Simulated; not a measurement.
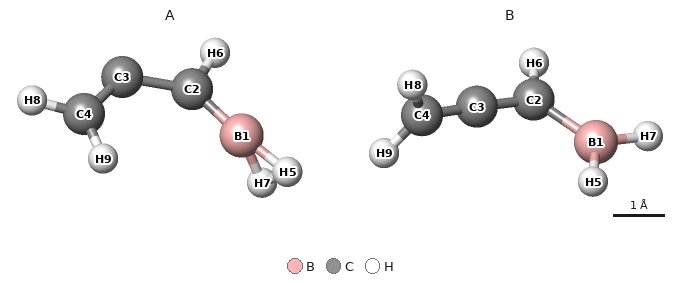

Two geometries of C3H5B, drawn at one scale. One is the start of a relaxation, the other its converged end. The picture is a ball-and-stick view, seen at a tilt.

Method: RKS PBE-D4/def2-SVP. (force threshold 0.03 eV/Å; at most 250 steps)

### Which one is relaxed?

Structure B is the relaxed one. The atom that moves furthest after the best rigid fit is H9 (1.38 Å). By element the largest moves are H 1.38 Å, C 0.68 Å, B 0.34 Å. Near-neighbour distances that change, for instance: H5–H7 0.901 → 2.109 Å, B1–C2 1.381 → 1.542 Å, C2–C3 1.450 → 1.333 Å, B1–H7 1.150 → 1.217 Å. Among the angles between lasting bonds that change: H5–B1–H7 45.6° → 120.1°, C2–B1–H5 174.3° → 119.6°, C2–C3–C4 126.6° → 178.0°. Over 14 geometry steps the energy falls by 634.0 kJ/mol. The largest force component goes from 4.3 to 0.011 eV/Å. The run took 19 s on 2 threads of Intel Xeon Platinum 8259CL @ 2.50GHz, on a shared host.
